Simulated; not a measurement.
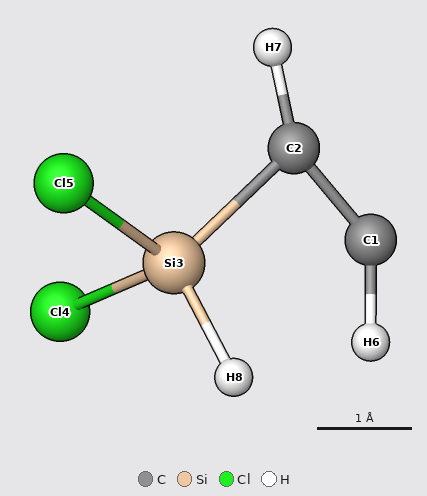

Fig. 1: The structure as given in the input (ball-and-stick view, seen at a tilt; atoms are numbered from 1 in the order of the input). Bond lengths as drawn: Cl–Si 2.06 Å, C–C 1.31 Å, C–H 1.09 to 1.10 Å, C–Si 1.86 Å and H–Si 1.48 Å.

## C2H3Cl2Si: a changed input and its effect

System: C2H3Cl2Si, multiplicity 2, SMILES [CH]=C[SiH](Cl)Cl.
Method of the first run: UKS PBE0-D4/def2-SVP.

Text and figures count atoms from 1; the logs count them from 0 in places.

**Input, the first run**
```yaml
crystal:
  periodic: [false, false, false]
  atoms:
    - { symbol: C, position_ang: [0.235971, 0.362753, 1.330276] }
    - { symbol: C, position_ang: [0.95163, 0.146667, 0.249977] }
    - { symbol: Si, position_ang: [-0.592235, -0.230522, -0.717072] }
    - { symbol: Cl, position_ang: [-1.01356, -2.244313, -0.600779] }
    - { symbol: Cl, position_ang: [-0.308924, 0.253828, -2.699861] }
    - { symbol: H, position_ang: [-0.818584, 0.346703, 1.613749] }
    - { symbol: H, position_ang: [1.926361, 0.098166, -0.258886] }
    - { symbol: H, position_ang: [-1.747947, 0.535743, -0.193294] }
magnetization:
  spin_polarized: true
  initial_magnetization: 1
basis:
  gaussian: { orbitals: def2-SVP }
hamiltonian:
  xc: pbe0
  dispersion: d4
output:
  forces: true
```

Command:
```bash
dft run input.yaml --threads 1 --pin off --max-ram 2560MiB --backend cpu --events-out ev --progress --plain --runs-dir out
```

Hardware: 1 thread of Arm Neoverse V2, 112 GiB of memory available, shared host.

**Output (the first run)**
```
Engine: dft, aarch64-unknown-linux-gnu
Functional definition: PBE0
  parameter a = 0.25
  parameter kappa = 0.804
  parameter beta = 0.06672455060314922
  exchange = (1 - a)*pbe_x(kappa = kappa, mu = beta*pi^2/3) + a*exact_x
  correlation = pbe_c(beta = beta)
930 factors; integrals over basis functions are off by at most 1.2e-3 eV
mean field evaluation 1: about -35015.8512 eV, gradient 2.4e1 eV
mean field evaluation 2: about -35015.0363 eV, gradient 2.7e1 eV
mean field evaluation 4: about -35018.9917 eV, gradient 1.0e0 eV
mean field evaluation 8: about -35019.1044 eV, gradient 2.5e-1 eV
mean field evaluation 16: about -35019.1059 eV, gradient 4.3e-3 eV
mean field -35019.10585820 eV, -1286.9284034863 hartree, gradient 4.4e-5 eV, S^2 0.760724; 0 other end points of the search recorded, 0 dependent functions left out
the calculation of the forces begins
reference -35019.10588037 eV, -1286.9284043010 hartree; 32, 31 occupied and 65, 66 virtual orbitals, 930 factors
Total energy: -35019.31955317 eV, -1286.9362566315 hartree
Atom 0 at     0.235971     0.362753     1.330276 Å, force     1.998885     0.269696     0.872420 eV/Å
Atom 1 at     0.951630     0.146667     0.249977 Å, force    -1.935167    -0.219305    -0.581210 eV/Å
Atom 2 at    -0.592235    -0.230522    -0.717072 Å, force    -0.075268    -0.145583    -0.713752 eV/Å
Atom 3 at    -1.013560    -2.244313    -0.600779 Å, force    -0.100261    -0.095911    -0.011054 eV/Å
Atom 4 at    -0.308924     0.253828    -2.699861 Å, force    -0.048619     0.062058    -0.319641 eV/Å
Atom 5 at    -0.818584     0.346703     1.613749 Å, force     0.157347     0.014935     0.073451 eV/Å
Atom 6 at     1.926361     0.098166    -0.258886 Å, force     0.108938     0.237409     1.015129 eV/Å
Atom 7 at    -1.747947     0.535743    -0.193294 Å, force    -0.105855    -0.123299    -0.335344 eV/Å
Dipole moment:     0.048380     0.174829     0.240784 e Å
```

For the second run the input was changed thus:
```diff
-    - { symbol: C, position_ang: [0.235971, 0.362753, 1.330276] }
+    - { symbol: C, position_ang: [0.128825, 0.334919, 1.256684] }
-    - { symbol: Cl, position_ang: [-1.01356, -2.244313, -0.600779] }
-    - { symbol: Cl, position_ang: [-0.308924, 0.253828, -2.699861] }
-    - { symbol: H, position_ang: [-0.818584, 0.346703, 1.613749] }
+    - { symbol: Cl, position_ang: [-1.328561, 1.500438, -1.558496] }
+    - { symbol: Cl, position_ang: [-2.033002, -0.997656, 0.540708] }
+    - { symbol: H, position_ang: [-0.947593, 0.290307, 1.435669] }
-    - { symbol: H, position_ang: [-1.747947, 0.535743, -0.193294] }
+    - { symbol: H, position_ang: [-0.318614, -1.212295, -1.793375] }
```

Predict how the results change.

With the same method and basis, the second run lies 23.6 kcal/mol higher. The largest force goes from 2.198 to 3.702 eV/Å.

**Output (the second run)**
```
Engine: dft, aarch64-unknown-linux-gnu
Functional definition: PBE0
  parameter a = 0.25
  parameter kappa = 0.804
  parameter beta = 0.06672455060314922
  exchange = (1 - a)*pbe_x(kappa = kappa, mu = beta*pi^2/3) + a*exact_x
  correlation = pbe_c(beta = beta)
929 factors; integrals over basis functions are off by at most 1.1e-3 eV
mean field evaluation 1: about -35014.3476 eV, gradient 2.5e1 eV
mean field evaluation 2: about -35012.8158 eV, gradient 3.0e1 eV
mean field evaluation 4: about -35017.9381 eV, gradient 1.9e0 eV
mean field evaluation 8: about -35018.0712 eV, gradient 2.0e-1 eV
mean field evaluation 16: about -35018.0723 eV, gradient 1.4e-3 eV
mean field -35018.07234209 eV, -1286.8904224697 hartree, gradient 6.8e-5 eV, S^2 0.759147; 0 other end points of the search recorded, 0 dependent functions left out
the calculation of the forces begins
reference -35018.07236385 eV, -1286.8904232696 hartree; 32, 31 occupied and 65, 66 virtual orbitals, 929 factors
Total energy: -35018.29522428 eV, -1286.8986132393 hartree
Atom 0 at     0.128825     0.334919     1.256684 Å, force     3.104282     1.287840     1.552412 eV/Å
Atom 1 at     0.951630     0.146667     0.249977 Å, force    -2.120163    -0.401295    -0.876444 eV/Å
Atom 2 at    -0.592235    -0.230522    -0.717072 Å, force     0.637410     0.026452    -1.277726 eV/Å
Atom 3 at    -1.328561     1.500438    -1.558496 Å, force    -0.147078    -0.047852    -0.067442 eV/Å
Atom 4 at    -2.033002    -0.997656     0.540708 Å, force    -2.101219    -1.706690    -0.944941 eV/Å
Atom 5 at    -0.947593     0.290307     1.435669 Å, force     0.832066     0.767001     0.631164 eV/Å
Atom 6 at     1.926361     0.098166    -0.258886 Å, force     0.126075     0.250330     1.131983 eV/Å
Atom 7 at    -0.318614    -1.212295    -1.793375 Å, force    -0.331373    -0.175785    -0.149005 eV/Å
Dipole moment:     0.243102    -0.127007    -0.082490 e Å
```

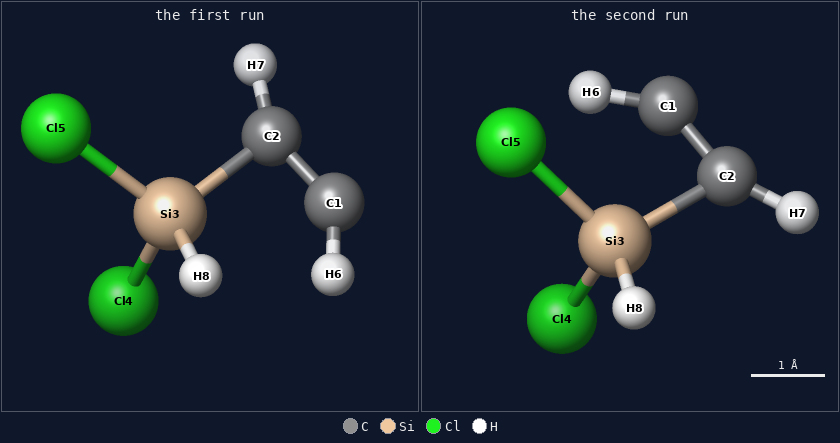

Fig. 2: The two input geometries at one scale (ball-and-stick view, seen at a tilt). The atom that moves furthest after the best rigid fit is H6 (3.50 Å). Largest moves by element: H 3.50 Å, C 1.86 Å, Cl 0.53 Å, Si 0.52 Å.

**The two runs side by side**

| quantity | the first run | the second run |
| --- | --- | --- |
| outcome | converged | converged |
| total energy (hartree) | −1286.936257 | −1286.898613 |
| ⟨S²⟩ | 0.761 | 0.759 |
| largest force (eV/Å) | 2.198 | 3.702 |
| basis functions | 97 | 97 |
| wall time (shared host) | 9.1 s | 8.7 s |
